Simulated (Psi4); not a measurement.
# CH2BCl (SMILES B[C]Cl): UBLYP/aug-cc-pVDZ

Aim: the vertical electron affinity of CH2BCl at UBLYP/aug-cc-pVDZ, from 2 runs. 

Program for the calculation: Psi4 1.11.

## Step 1: Starting point

CH2BCl: 5 atoms, total charge 0, spin state triplet. As SMILES, `B[C]Cl`. The shape is that of a GFN2-xTB optimisation.

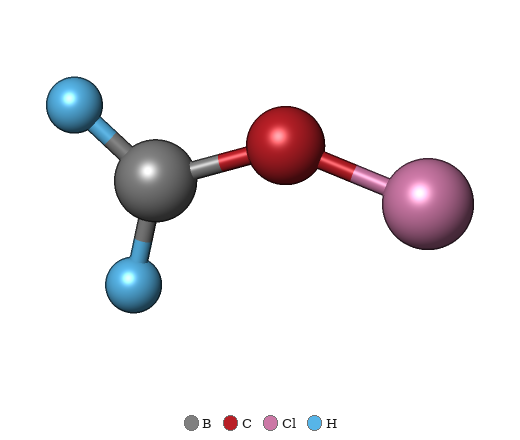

The structure, seen from a chosen angle (boron grey, carbon red, chlorine pink, hydrogen blue).

## Step 2: Energy and forces at UBLYP/aug-cc-pVDZ

ch2bcl.inp

```
memory 1.6 GB

molecule {
  0 3
  B
  C 1 1.473829
  Cl 2 1.628087 1 141.76241
  H 1 1.177393 2 120.10475 3 -0.24521
  H 1 1.169444 4 120.11671 2 -179.97351
  units angstrom
  symmetry c1
  no_reorient
  no_com
}

set {
  basis                aug-cc-pVDZ
  reference            uks
  puream               true
  e_convergence        1e-09
  d_convergence        1e-08
  scf_type             pk
  dft_radial_points    99
  dft_spherical_points 590
  maxiter              200
}

result, w = gradient("blyp", return_wfn=True)
```

The run is started by

```sh
psi4 -i ch2bcl.inp -o ch2bcl.out -n 1
```

ch2bcl.out:

```text
[...]
  Running in c1 symmetry.
[...]
  Nuclear repulsion =   71.802299382870331
[...]
  Multiplicity = 3
[...]
  Nalpha       = 16
  Nbeta        = 14
[...]
    Number of basis functions: 91
[...]
   @UKS iter   1:  -523.30755469932694    5.19871e-01   1.26385e-02 ADIIS/DIIS
[...]
   @UKS iter  14:  -524.19861103540268   -3.75167e-12   6.61883e-09 DIIS
[...]
   @S^2 Observed:                2.004515043E+00
[...]
    Orbital Energies [Eh]
    ---------------------
    Alpha Occupied:
       1A   -100.815420     2A    -10.001958     3A     -9.243411
       4A     -7.074517     5A     -7.067500     6A     -7.065662
       7A     -6.543710     8A     -0.852150     9A     -0.595981
      10A     -0.470463    11A     -0.375056    12A     -0.372707
      13A     -0.365299    14A     -0.309142    15A     -0.222531
      16A     -0.191339
    Alpha Virtual:
      17A     -0.048238    18A     -0.013663    19A     -0.000520
      20A      0.014950    21A      0.015242    22A      0.031809
      23A      0.054169    24A      0.059243    25A      0.067691
[...]
  @UKS Final Energy:  -524.19861103540268
   => Energetics <=
    Nuclear Repulsion Energy =             71.8022993828703306
    One-Electron Energy =                -862.0504108198817903
    Two-Electron Energy =                 304.4278577723242734
    DFT Exchange-Correlation Energy =     -38.3783573707155696
    Empirical Dispersion Energy =           0.0000000000000000
    VV10 Nonlocal Energy =                  0.0000000000000000
    Total Energy =                       -524.1986110354026778
[...]
 Multipole Moments:
 ------------------------------------------------------------------------------------
     Multipole            Electronic (a.u.)      Nuclear  (a.u.)        Total (a.u.)
 ------------------------------------------------------------------------------------
 L = 1.  Multiply by 2.5417464519 to convert [e a0] to [Debye]
 Dipole X            :          0.0006969           -0.0004241            0.0002727
 Dipole Y            :         -1.1580819            0.9225504           -0.2355315
 Dipole Z            :          3.9590275           -3.6289448            0.3300827
 Magnitude           :                                                    0.4054994
[...]
  -Total Gradient:
     Atom            X                  Y                   Z
    ------   -----------------  -----------------  -----------------
       1       -0.000032863028     0.004210913926     0.006086643775
       2        0.000097513981    -0.025418709904     0.001352370316
       3       -0.000055506070     0.022168565289    -0.024051333117
       4       -0.000045172828     0.014560257123     0.008420543628
       5        0.000035833776    -0.015526012088     0.008200702335
[...]
```

It took 29 s on 1 thread of Intel Xeon 6975P-C (Granite Rapids), shared host; peak memory 0.8 GiB.

## Step 3: The doublet anion

ch2bcl.xyz

```xyz
5
CH2BCl
B      0.414180     0.139370    -0.472520
C     -0.487440     0.280880     0.684730
Cl    -1.470630    -0.583120     1.652980
H      0.575730    -0.915570    -0.969770
H      0.968160     1.078440    -0.895430
```

ch2bcl_ase.py

```python
import numpy as np
from ase.calculators.psi4 import Psi4
from ase.io import read

mol = read('ch2bcl.xyz')
calc = Psi4(atoms=mol, method='blyp', basis='aug-cc-pVDZ', memory='1600MB', num_threads=1, charge=-1, multiplicity=2, label='psi4-calc', reference='uks')
calc.psi4.set_options({'puream': True, 'e_convergence': 1e-09, 'd_convergence': 1e-08, 'scf_type': 'pk', 'dft_radial_points': 99, 'dft_spherical_points': 590, 'maxiter': 200})
mol.calc = calc

forces = mol.get_forces()
print(f'energy: {mol.get_potential_energy():.6f} eV')
print('forces / eV A^-1')
print(np.round(forces, 5))
```

The run is started by

```sh
python ch2bcl_ase.py
```

psi4-calc.dat:

```text
[...]
  Running in c1 symmetry.
[...]
  Nuclear repulsion =   71.802307569803247
[...]
  Multiplicity = 2
[...]
  Nalpha       = 16
  Nbeta        = 15
[...]
    Number of basis functions: 91
[...]
   @UKS iter   1:  -523.34614990149385    4.81276e-01   1.27329e-02 ADIIS/DIIS
[...]
   @UKS iter  15:  -524.25927780012421   -3.86535e-12   9.89639e-09 DIIS
[...]
   @S^2 Observed:                7.584625481E-01
[...]
    Orbital Energies [Eh]
    ---------------------
    Alpha Occupied:
       1A   -100.587045     2A     -9.735365     3A     -9.015677
       4A     -6.846804     5A     -6.839307     6A     -6.837574
       7A     -6.283494     8A     -0.621120     9A     -0.341714
      10A     -0.232775    11A     -0.150652    12A     -0.139427
      13A     -0.129236    14A     -0.084782    15A      0.037846
      16A      0.043146
    Alpha Virtual:
      17A      0.121391    18A      0.123367    19A      0.129404
      20A      0.129868    21A      0.152727    22A      0.176717
      23A      0.183778    24A      0.210240    25A      0.213480
[...]
  @UKS Final Energy:  -524.25927780012421
   => Energetics <=
    Nuclear Repulsion Energy =             71.8023075698032471
    One-Electron Energy =                -869.0927856884425182
    Two-Electron Energy =                 311.6195284659473828
    DFT Exchange-Correlation Energy =     -38.5883281474323354
    Empirical Dispersion Energy =           0.0000000000000000
    VV10 Nonlocal Energy =                  0.0000000000000000
    Total Energy =                       -524.2592778001242095
[...]
 Multipole Moments:
 ------------------------------------------------------------------------------------
     Multipole            Electronic (a.u.)      Nuclear  (a.u.)        Total (a.u.)
 ------------------------------------------------------------------------------------
 L = 1.  Multiply by 2.5417464519 to convert [e a0] to [Debye]
 Dipole X            :         -3.7180418            2.4036172           -1.3144246
 Dipole Y            :         -1.1983588            0.5550762           -0.6432826
 Dipole Z            :          4.2561791           -2.8168870            1.4392921
 Magnitude           :                                                    2.0525804
[...]
  -Total Gradient:
     Atom            X                  Y                   Z
    ------   -----------------  -----------------  -----------------
       1        0.024453435828    -0.003037138881    -0.031113113239
       2       -0.051244280856    -0.038299192718     0.052508166189
       3        0.042615227171     0.038771510808    -0.041660507184
       4       -0.003632820702     0.021744263942     0.010619337923
       5       -0.012198516374    -0.019183723972     0.009653184001
[...]
```

The script printed:

```text
energy: -14265.821585 eV
forces / eV A^-1
[[-1.25745  0.15618  1.5999 ]
 [ 2.63509  1.96942 -2.70008]
 [-2.19136 -1.99371  2.14227]
 [ 0.18681 -1.11813 -0.54607]
 [ 0.62727  0.98647 -0.49639]]
```

Run time: 30 s. Hardware: 1 thread of Intel Xeon 6975P-C (Granite Rapids), shared host; peak memory 0.84 GiB.

## Step 4: Summary of results

Level: UBLYP/aug-cc-pVDZ.

```
                                          quantity          value
                      triplet CH2BCl: total energy  -524.19861 Eh
                     triplet CH2BCl: dipole moment         1.03 D
triplet CH2BCl: HOMO energy (highest over α and β)       -5.21 eV
 triplet CH2BCl: LUMO energy (lowest over α and β)       -4.69 eV
                              triplet CH2BCl: ⟨S²⟩          2.005
          triplet CH2BCl: largest force on an atom     1.682 eV/Å
                       doublet anion: total energy  -524.25928 Eh
 doublet anion: HOMO energy (highest over α and β)        1.25 eV
  doublet anion: LUMO energy (lowest over α and β)        2.66 eV
                               doublet anion: ⟨S²⟩          0.758
           doublet anion: largest force on an atom     4.256 eV/Å
 vertical electron affinity (to the doublet anion)       1.651 eV
```

What this shows: At fixed nuclei the extra electron is bound by 1.65 eV (38 kcal/mol). The largest force (triplet CH2BCl) is 1.68 eV/Å: the shape isn't a stationary point for this species at this level. The HOMO (doublet anion) lies at positive energy, 1.25 eV, as semi-local functionals often give for anions; only total energies tell whether the electron is bound.
